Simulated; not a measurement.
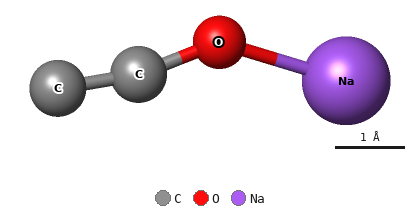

**Figure 1.** The starting structure (ball-and-stick view, seen at a tilt). Sticks mark near contacts.

# C2NaO (charge −1): geometry relaxation

System: C2NaO, charge −1.
Method: RKS BHLYP/6-31G*.

It belongs to a series of runs on one base structure; here: start relaxed.

Input
```yaml
crystal:
  periodic: [false, false, false]
  atoms:
    - { symbol: C, position_ang: [1.26395, 1.31167, 0.90002] }
    - { symbol: C, position_ang: [0.47965, 0.49127, 0.40174] }
    - { symbol: O, position_ang: [-0.33663, -0.49111, 0.1139] }
    - { symbol: Na, position_ang: [-1.40697, -1.31184, -1.41567] }
total_charge: -1
basis:
  gaussian: { orbitals: "6-31G*" }
hamiltonian:
  xc: bhlyp
relax:
  f_tol: 0.02
  max_steps: 40
scf:
  lower_state_search: "off"
```

Hardware: 1 CPU thread, shared host.

Run as:
```bash
dft run input.yaml --threads 1 --pin off --max-ram 2048MiB --backend cpu --events-out ev --progress --plain --runs-dir out
```

The program's output
```
Error: YAML parse error: error: line 12 column 7: hamiltonian.xc: unknown variant `bhlyp`, expected one of `lda`, `lda-pw`, `pw92`, `pbe`, `pbesol`, `rpbe`, `revpbe`, `blyp`, `pbe0`, `revpbe0`, `b3lyp`, `b3lyp5`, `hse06`, `wpbeh`, `hiss`, `lc_wpbe`, `cam_b3lyp`, `hf`, `r2scan`, `r2scanh`, `r2scan0`, `r2scan50`
  --> <input>:12:7
   |
10 |   gaussian: { orbitals: "6-31G*" }
11 | hamiltonian:
12 |   xc: bhlyp
   |       ^ hamiltonian.xc: unknown variant `bhlyp`, expected one of `lda`, `lda-pw`, `pw92`, `pbe`, `pbesol`, `rpbe`, `revpbe`, `blyp`, `pbe0`, `revpbe0`, `b3lyp`, `b3lyp5`, `hse06`, `wpbeh`, `hiss`, `lc_wpbe`, `cam_b3lyp`, `hf`, `r2scan`, `r2scanh`, `r2scan0`, `r2scan50`
13 | relax:
14 |   f_tol: 0.02
   |
```

What the run reported

```tsv
quantity	value
outcome	refused by the program
```

What went wrong

The program refused the input: “YAML parse error: error: line 12 column 7: hamiltonian.xc: unknown variant `bhlyp`, expected one of `lda`, `lda-pw`, `pw92`, `pbe`, `pbesol`, `rpbe`, `revpbe`, `blyp`, `pbe0`, `revpbe0`, `b3lyp`, `b3lyp5`, `hse06`, `wpbeh`, `hiss`, `lc_wpbe`, `cam_b3lyp`, `hf`, `r2scan`, `r2scanh`, `r2scan0`, `r2scan50` --> …”

Time and hardware: the BHLYP/6-31G* relaxation behind this (4 atoms in its input) lasted 0.01 s of wall time on one thread (processor not recorded). The program was a development build.
